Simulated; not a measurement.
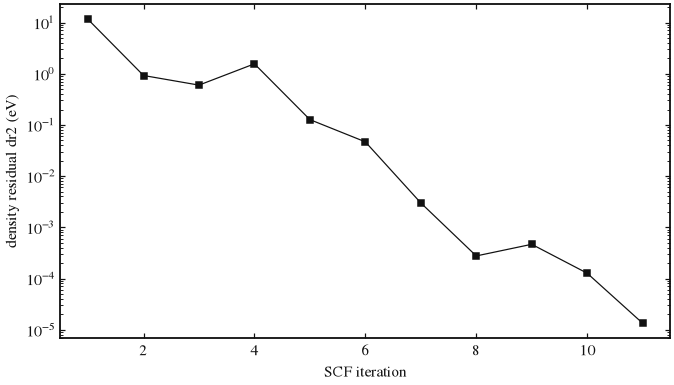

Figure. SCF iterations of a calculation: density residual dr2. The run: ZrNi₃ (P1, 4 atoms in the cell), by the program, DFT PBE, scalar-relativistic, plane waves, PAW; cutoff 420 eV, 10×10×10 k-mesh, Gaussian smearing of 0.05 eV, collinear spins.

It did not finish: the time limit cut it off after 11 iterations. The residual is still falling at the last step (down to 1.3 × 10⁻⁵). The residual starts near 10 and ends near 10⁻⁵ eV.

Timing: the PBE single point behind this was stopped at its time limit after 1.8 min of wall time on 2 threads of Arm Neoverse V2. Shared host; development build.
